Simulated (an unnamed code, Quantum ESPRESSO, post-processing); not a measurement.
# Thickness dependence of 1T-NiSe2, part 6 of 8

Wanted: polarisability and band edges of 1T-NiSe2, layer by layer.

Quantum ESPRESSO 7.5; plane-wave DFT, PBEsol, GBRV ultrasoft pseudopotentials; geometry by the unnamed code with PAW datasets.

So far. Step 12 (Self-consistent run, 2 layers: field 0.1 V/Å): By band count these two levels touch or overlap: there is no gap, and they are no band edges. Step 13 (Potential by pp.x, 2 layers): The slope in the vacuum is 0.100 eV/Å for an applied 0.10 V/Å, as it should be.

### 14. Band structure, 2 layers: no field (continued)

Band numbers count within the set of bands kept for display. Electronic bands along the path, in eV, zero at the Fermi level; # counts the bands kept:

| point | #15 | #16 | #17 | #18 | #19 | #20 | #21 | #22 |
| --- | --- | --- | --- | --- | --- | --- | --- | --- |
| Γ | -0.33 | 0.03 | 0.03 | 0.73 | 1.35 | 1.35 | 1.71 | 1.71 |
| M | -2.13 | -1.97 | -1.95 | -1.23 | 0.61 | 0.95 | 1.20 | 1.73 |
| K | -1.74 | -1.74 | -1.50 | -1.50 | 0.04 | 0.04 | 1.32 | 1.32 |
| Γ | -0.33 | 0.03 | 0.03 | 0.73 | 1.35 | 1.35 | 1.71 | 1.71 |

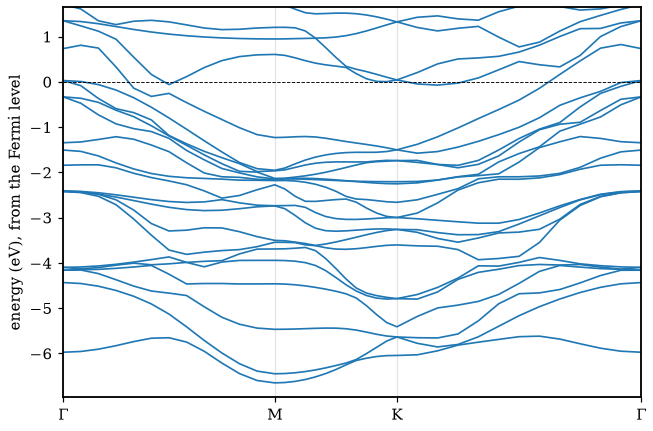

Electronic bands along the path.

By band count these two levels touch or overlap: there is no gap, and they are no band edges.

### 15. Polarisability from the dipole between 0 and 0.1 V/A, 2 layers

Read from the output:

- polarisability a cell: 8.275 Å³
- sheet polarisability 4πα/A: 9.654 Å

Table of change of the potential energy, second field less first by z:

| z (Å) | change of the potential energy, second field less first (eV) |
| --- | --- |
| 0 | -0.377 |
| 1 | -0.656 |
| 2 | -0.556 |
| 3 | -0.456 |
| 4 | -0.356 |
| 5 | -0.256 |
| 6 | -0.157 |
| 7 | -0.0668 |
| 8 | -0.0131 |
| 9 | -0.00251 |
| 10 | -0.00264 |
| 11 | -0.00226 |
| 12 | -7.2e-4 |
| 13 | 0.00114 |
| 14 | 0.00229 |
| 15 | 0.00241 |
| 16 | 0.00328 |
| 17 | 0.0200 |
| 18 | 0.0859 |
| 19 | 0.180 |
| 20 | 0.279 |
| 21 | 0.379 |
| 22 | 0.479 |
| 23 | 0.579 |
| 24 | 0.664 |

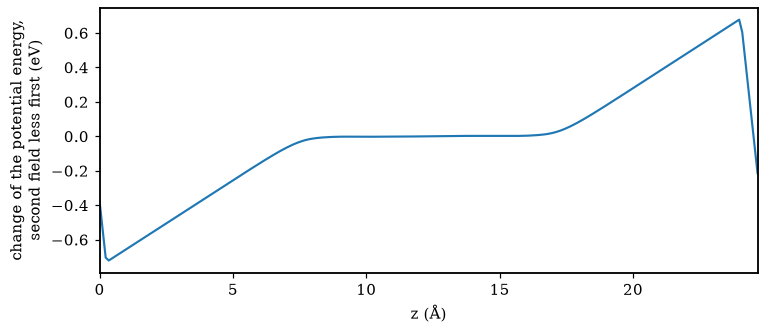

Change of the potential energy, second field less first against z.

### 16. Geometry from the unnamed code, 3 layers

Level of this step: plane-wave DFT, PBE-D3(BJ), unnamed-code PAW (unnamed code).

System of this step: 1T-NiSe2, 3 layers, AA stacking. The cell holds 9 atoms: 6 Se and 3 Ni. Cell: a = 3.550 Å, b = 3.550 Å, c = 30.324 Å, α = 90.0°, β = 90.0°, γ = 120.0°. It derives from NiSe2. Vacuum lies along c.

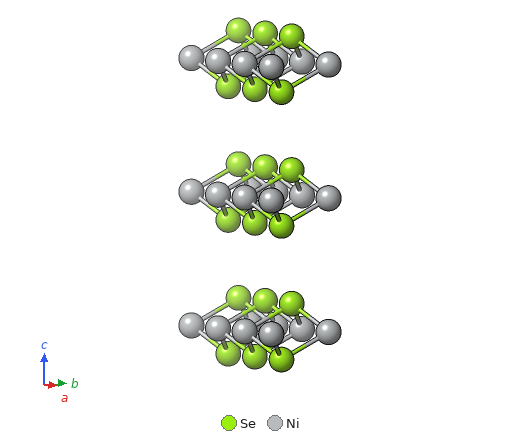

The cell of this step (selenium green, nickel light grey). 3×1×1 cells are drawn. Some periodic images of atoms are drawn too.

File input.yaml:

```yaml
crystal:
  lattice:
    - [3.55, 0.0, 0.0]
    - [-1.775, 3.0743901834, 0.0]
    - [0.0, 0.0, 30.3244520966]
  atoms:
    - { symbol: Se, position: [0.6666666667, 0.3333333333, 0.2803018492] }
    - { symbol: Ni, position: [0.0, 0.0, 0.3172602092] }
    - { symbol: Se, position: [0.3333333333, 0.6666666667, 0.3542185692] }
    - { symbol: Se, position: [0.6666666667, 0.3333333333, 0.46304164] }
    - { symbol: Ni, position: [0.0, 0.0, 0.5] }
    - { symbol: Se, position: [0.3333333333, 0.6666666667, 0.53695836] }
    - { symbol: Se, position: [0.6666666667, 0.3333333333, 0.6457814308] }
    - { symbol: Ni, position: [0.0, 0.0, 0.6827397908] }
    - { symbol: Se, position: [0.3333333333, 0.6666666667, 0.7196981508] }
kpoints:
  mp_grid: { grid: [12, 12, 1] }
hamiltonian:
  xc: pbe
  dispersion: d3bj
scf:
  occupations: { method: fermi_dirac, width: 0.05 }
  convergence: { dr2_threshold: 1.0e-08 }
efield:
  axis: 3
  dipole_correction: true
  ramp_position: 0.97
  ramp_width: 0.04
relax:
  f_tol: 0.01
  cell: { fix: [c, alpha, beta] }
output:
  write_potential: true
  write_density: true
  volumetric_format: npy
```

Started as:

```bash
dft run input.yaml --threads 4 --pin off --max-ram 16384MiB --backend cpu --events-out ev --progress --plain --runs-dir out
```

Numbers of over 12 decimals in the logs are rounded to 6 here.

Log:

```text
[...]
Crystal: 9 atoms, lattice volume = 330.964 Å³
Basis set: ecut = 420 eV, 6383 PW (Γ), exchange–correlation on 48×48×432 points (8 copies of the dense FFT grid, shifted against one another)
Bands: 90, of which v1, the nominal top of the filled ones, is band 75 counted from 1 (74 counted from 0)
Symmetry: 6 space group operations
k-points: 19 of 144 (time reversal used)
[...]
SCF iter   1: F=—  HF=-50338.485401 eV  |F-HF|=—  |Δ(HF+E_count)|=         —  Δρ=4.40e-3  dr2=1.90e-1  ethr=1.77e-3  p=0.000 e·Å  D=5.13e-5 V/Å  ΔV_dip=-0.00 eV  dr2_dipole=1.33e-7  V_vac-E_F(+/−)=4.76/4.76 eV  ⟨swp⟩=7.8  Hψ=6976  notcnv=0  defer=14
[...]
SCF iter  10: F=-50338.471689 eV  HF=-50338.471689 eV  |F-HF|=1.40e-8  |Δ(HF+E_count)|=  6.26e-10  Δρ=6.70e-7  dr2=1.38e-9  ethr=6.67e-12  p=0.000 e·Å  D=1.61e-6 V/Å  ΔV_dip=-0.00 eV  dr2_dipole=3.83e-14  V_vac-E_F(+/−)=4.77/4.77 eV  ⟨swp⟩=7.3  Hψ=10875  notcnv=0
SCF 1 converged in 10 iterations: F = -50338.471689 eV  dr2 = 1.38e-9
[...]
relax step   1: F+E_penalty+E_count = -50338.47168890 eV  Δ(F+E_penalty+E_count) = +0.000e0 eV  max|allowed force component| = 1.358e0 eV/Å  Δτ_max = 0.0000 Å  P = +2.260 GPa  Ω = 330.964 Å³  fix = [c, alpha, beta]  reactions: c +2.846 GPa  (10 SCF iters, accepted)
Crystal: 9 atoms, lattice volume = 320.466 Å³
Basis set: ecut = 420 eV, 6227 PW (Γ), exchange–correlation on 48×48×432 points (8 copies of the dense FFT grid, shifted against one another)
[...]
SCF iter  10: F=-50338.985547 eV  HF=-50338.985547 eV  |F-HF|=6.54e-8  |Δ(HF+E_count)|=   1.58e-7  Δρ=1.08e-6  dr2=4.04e-9  ethr=6.67e-12  p=0.000 e·Å  D=8.11e-7 V/Å  ΔV_dip=-0.00 eV  dr2_dipole=5.79e-10  V_vac-E_F(+/−)=4.99/4.99 eV  ⟨swp⟩=8.9  Hψ=11331  notcnv=0
SCF 2 converged in 10 iterations: F = -50338.985547 eV  dr2 = 4.04e-9
relax step   2: F+E_penalty+E_count = -50338.98554706 eV  Δ(F+E_penalty+E_count) = -5.139e-1 eV  max|allowed force component| = 1.778e-1 eV/Å  Δτ_max = 0.1951 Å  P = -0.149 GPa  Ω = 320.466 Å³  energy of the carried Pulay correction = +8.116e-4 eV  fix = [c, alpha, beta]  reactions: c -1.089 GPa  (10 SCF iters, accepted)
Crystal: 9 atoms, lattice volume = 320.910 Å³
Basis set: ecut = 420 eV, 6239 PW (Γ), exchange–correlation on 48×48×432 points (8 copies of the dense FFT grid, shifted against one another)
[...]
SCF iter  10: F=-50339.088605 eV  HF=-50339.088605 eV  |F-HF|=6.32e-9  |Δ(HF+E_count)|=   1.33e-7  Δρ=1.49e-6  dr2=5.17e-9  ethr=6.67e-12  p=-0.000 e·Å  D=-8.71e-7 V/Å  ΔV_dip=0.00 eV  dr2_dipole=1.10e-10  V_vac-E_F(+/−)=5.01/5.01 eV  ⟨swp⟩=8.4  Hψ=10874  notcnv=0
SCF 3 converged in 10 iterations: F = -50339.088605 eV  dr2 = 5.17e-9
relax step   3: F+E_penalty+E_count = -50339.08860496 eV  Δ(F+E_penalty+E_count) = -1.031e-1 eV  max|allowed force component| = 1.658e-1 eV/Å  Δτ_max = 0.1938 Å  P = -0.322 GPa  Ω = 320.910 Å³  energy of the carried Pulay correction = +7.768e-4 eV  fix = [c, alpha, beta]  reactions: c -1.322 GPa  (10 SCF iters, accepted)
[...]
relax step   4: F+E_penalty+E_count = -50339.18897667 eV  Δ(F+E_penalty+E_count) = -1.004e-1 eV  max|allowed force component| = 9.903e-2 eV/Å  Δτ_max = 0.1966 Å  P = -0.375 GPa  Ω = 322.241 Å³  energy of the carried Pulay correction = +6.725e-4 eV  fix = [c, alpha, beta]  reactions: c -1.272 GPa  (11 SCF iters, accepted)
[...]
relax step   5: F+E_penalty+E_count = -50339.25650814 eV  Δ(F+E_penalty+E_count) = -6.753e-2 eV  max|allowed force component| = 1.149e-1 eV/Å  Δτ_max = 0.1945 Å  P = -0.209 GPa  Ω = 324.412 Å³  energy of the carried Pulay correction = +5.035e-4 eV  fix = [c, alpha, beta]  reactions: c -0.744 GPa  (11 SCF iters, accepted)
[...]
relax step   6: F+E_penalty+E_count = -50339.27610298 eV  Δ(F+E_penalty+E_count) = -1.959e-2 eV  max|allowed force component| = 3.337e-2 eV/Å  Δτ_max = 0.1246 Å  P = -0.063 GPa  Ω = 327.871 Å³  energy of the carried Pulay correction = +2.364e-4 eV  fix = [c, alpha, beta]  reactions: c -0.164 GPa  (10 SCF iters, accepted)
[...]
relax step   7: F+E_penalty+E_count = -50339.27684055 eV  Δ(F+E_penalty+E_count) = -7.376e-4 eV  max|allowed force component| = 1.774e-2 eV/Å  Δτ_max = 0.0429 Å  P = +0.020 GPa  Ω = 328.653 Å³  energy of the carried Pulay correction = +1.764e-4 eV  fix = [c, alpha, beta]  reactions: c +0.043 GPa  (9 SCF iters, accepted)
[...]
relax step   8: F+E_penalty+E_count = -50339.27697077 eV  Δ(F+E_penalty+E_count) = -1.302e-4 eV  max|allowed force component| = 3.725e-3 eV/Å  Δτ_max = 0.0094 Å  P = -0.003 GPa  Ω = 328.524 Å³  energy of the carried Pulay correction = +1.863e-4 eV  fix = [c, alpha, beta]  reactions: c -0.004 GPa  (8 SCF iters, accepted)
[...]
SCF iter   5: F=-50339.276803 eV  HF=-50339.276803 eV  |F-HF|=1.97e-8  |Δ(HF+E_count)|=   7.40e-9  Δρ=9.23e-7  dr2=3.03e-9  ethr=6.67e-12  p=-0.000 e·Å  D=-9.42e-6 V/Å  ΔV_dip=0.00 eV  dr2_dipole=2.49e-13  V_vac-E_F(+/−)=5.08/5.08 eV  ⟨swp⟩=12.2  Hψ=13950  notcnv=0
SCF 9 converged in 5 iterations: F = -50339.276803 eV  dr2 = 3.03e-9
relax step   9: F+E_penalty+E_count = -50339.27680291 eV  Δ(F+E_penalty+E_count) = +1.679e-4 eV  max|allowed force component| = 3.752e-3 eV/Å  Δτ_max = 0.0000 Å  P = -0.003 GPa  Ω = 328.524 Å³  fix = [c, alpha, beta]  reactions: c -0.004 GPa  stress off target by 2.62e-3 GPa on what of the cell is left free  SCF on the basis re-selected at this cell (its energy is not comparable with the rows above)  (5 SCF iters)
[...]
WARN: The input density's exchange-correlation potential varies sharply where the density is thin. Do not read a vacuum level from v_tot or v_xc, or from such a field of the output density. On a cell that repeats whose density bears no net charge and no dipole along the vacuum's axis use v_es (v_loc + v_h of the components); under efield.dipole_correction with no amplitude use v_es + v_field, which holds any external [...]
SCF converged after 5 iterations
Free energy (F): -50339.276803 eV
[...]
Internal energy: -50339.234264 eV  (E = F + TS)
E sigma→0 (E₀):  -50339.255534 eV
Entropy (-TS):   -0.042539 eV (-4.727 meV/atom)
Fermi energy:    3.277978 eV
Dipole field:    D = -0.000009 V/Å  (p = -0.000016 e·Å, saw-weighted, corrected)
Work function:   Φ+ = 5.0771 eV   Φ− = 5.0768 eV
[...]
--- Forces (eV/Å), atoms counted from 1 ---
  atom   1  Se    -0.00000000    -0.00000000     0.00182568
  atom   2  Ni     0.00000000    -0.00000000     0.00048902
  atom   3  Se     0.00000000     0.00000000    -0.00281296
  atom   4  Se     0.00000000     0.00000000    -0.00375176
  atom   5  Ni     0.00000000    -0.00000000    -0.00000174
  atom   6  Se     0.00000000     0.00000000     0.00369527
  atom   7  Se     0.00000000     0.00000000     0.00286826
  atom   8  Ni     0.00000000     0.00000000    -0.00056110
  atom   9  Se     0.00000000     0.00000000    -0.00175065
  max |Σ_I F_I| component: 1.98e-8 eV/Å
--- Stress (GPa, compression-positive) ---
       -0.002618       0.000000      -0.000000
        0.000000      -0.002618       0.000000
       -0.000000       0.000000      -0.004442
  P = ⅓ Tr σ = -0.0032 GPa (-0.032 kbar)
--- Band table (eV; the first three rows and the last of 19) ---
  k-point 0: bands = [... 71 lower, 3.2519, 3.2519, 3.2921, 4.4305, 4.4305, 4.5202, 4.7897, 4.7897, ... 11 higher]
  k-point 1: bands = [... 71 lower, 2.9436, 3.1747, 3.6530, 3.9302, 4.3575, 4.4056, 4.6310, 4.7528, ... 11 higher]
  k-point 2: bands = [... 71 lower, 2.6436, 2.8468, 2.9084, 3.4459, 3.8518, 4.2155, 4.2240, 4.6974, ... 11 higher]
  k-point 18: bands = [... 71 lower, 1.6283, 1.6283, 1.8075, 1.8075, 3.1657, 3.1657, 3.9988, 3.9988, ... 11 higher]
--- Relaxed structure (8 steps of the walk, 8 accepted, 1 SCFs on fresh bases) ---
[...]
cell:  # Å, volume = 328.5239 Å³
    - [3.536891, 0.0, 0]
    - [-1.768446, 3.063038, 0]
    - [0, 0, 30.3244520966]
  atoms:
    - { symbol: Se, position: [0.666667, 0.333333, 0.301670] }
    - { symbol: Ni, position: [1.6194469539726986e-17, 0, 0.342875] }
    - { symbol: Se, position: [0.333333, 0.666667, 0.382979] }
    - { symbol: Se, position: [0.666667, 0.333333, 0.459297] }
    - { symbol: Ni, position: [0, 0, 0.500000] }
    - { symbol: Se, position: [0.333333, 0.666667, 0.540704] }
    - { symbol: Se, position: [0.666667, 0.333333, 0.617021] }
    - { symbol: Ni, position: [-1.619465347469946e-17, 0, 0.657125] }
    - { symbol: Se, position: [0.333333, 0.666667, 0.698329] }
```

Run time: 2.7 min. Hardware: 4 threads of Arm Neoverse V1, shared host; peak memory 1.2 GiB; 11 min of CPU time.

The steps of the relaxation:

| step | energy less that of the first step (eV) | largest force component (eV/Å) | pressure (GPa) | volume (Å³) |
| --- | --- | --- | --- | --- |
| 1 | 0.0000 | 1.3583 | 2.26 | 330.96 |
| 2 | -0.5139 | 0.1778 | -0.15 | 320.47 |
| 3 | -0.6169 | 0.1658 | -0.32 | 320.91 |
| 4 | -0.7173 | 0.0990 | -0.38 | 322.24 |
| 5 | -0.7848 | 0.1149 | -0.21 | 324.41 |
| 6 | -0.8044 | 0.0334 | -0.06 | 327.87 |
| 7 | -0.8052 | 0.0177 | 0.02 | 328.65 |
| 8 | -0.8053 | 0.0037 | 0.00 | 328.52 |
| 9* | -0.8051 | 0.0038 | 0.00 | 328.52 |

Relaxation steps marked * repeat the geometry before them on a plane-wave basis chosen anew for their cell, so energy and pressure can jump there.

Forces are held to the 6 operations that the run works with; a distortion that breaks them can't arise in this run.

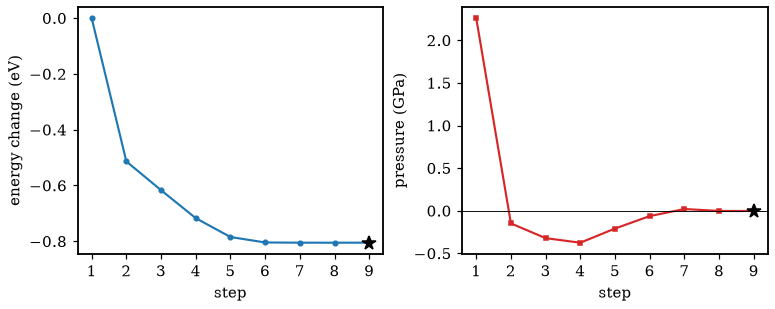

Energy and pressure along the relaxation. Stars mark steps on a basis chosen anew.

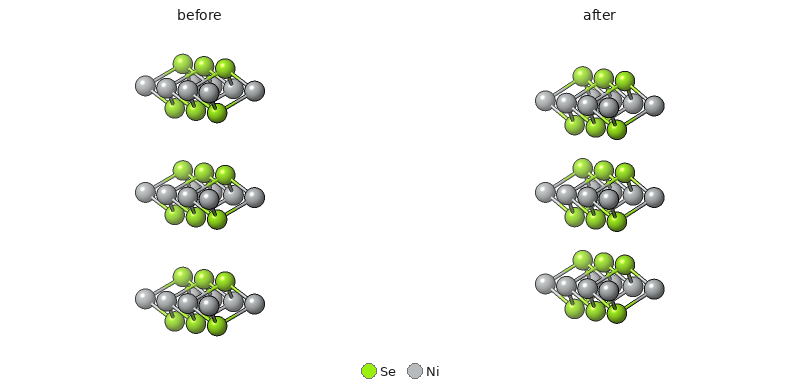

Before and after, at one scale.

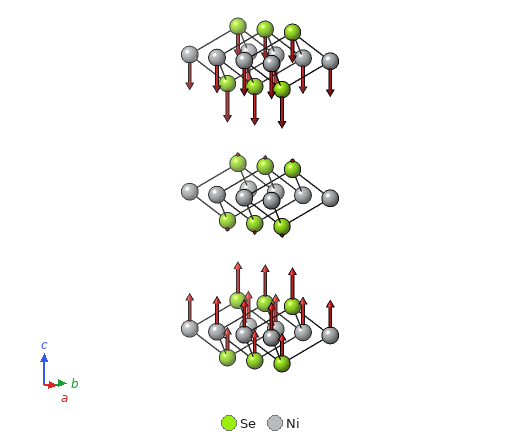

Displacements in the relaxation, exaggerated, measured against the changing cell; the longest in the cell stands for 0.87 Å. 3×1×1 cells are drawn. Some periodic images of atoms are drawn too.

| cell as run | before | after | change |
| --- | --- | --- | --- |
| a (Å) | 3.550 | 3.537 | -0.4 % |
| b (Å) | 3.550 | 3.537 | -0.4 % |

The atoms that moved most (Å, along periodic axes as changes of fractional coordinates times the final cell, across vacuum about the mean position):

| atom | dx | dy | dz | length |
| --- | --- | --- | --- | --- |
| Se7 | 0.000 | 0.000 | -0.872 | 0.872 |
| Se3 | 0.000 | 0.000 | 0.872 | 0.872 |
| Ni8 | 0.000 | 0.000 | -0.777 | 0.777 |
| Ni2 | 0.000 | 0.000 | 0.777 | 0.777 |
| Se9 | 0.000 | 0.000 | -0.648 | 0.648 |
| Se1 | 0.000 | 0.000 | 0.648 | 0.648 |
| Se6 | 0.000 | 0.000 | 0.114 | 0.114 |
| Se4 | 0.000 | 0.000 | -0.114 | 0.114 |

Numbers from this step:

* free energy: -50339.2768 eV
* energy at zero smearing: -50339.2555 eV
* smearing term TS: 0.04254 eV
* Fermi energy: 3.278 eV
* work function of the upper face: 5.077 eV
* work function of the lower face: 5.077 eV
* dipole along the normal: -1.61e-5 e·Å

[end of part 6 of 8]

[Logs are printed without paths, hosts, clocks, repeated set-up lines and the standing remarks that a program may print on its own settings, such as how far it seeks lower states.]

[Hosts, paths, dates, database ids (printed as entryN), source tags and the programs' standing remarks are cut or masked in the printed files.]

[Maps of the electrostatic potential energy from the unnamed code leave out the sawtooth potential of an applied field or a dipole correction, so their vacuum need not be flat; planar profiles and work functions include it.]
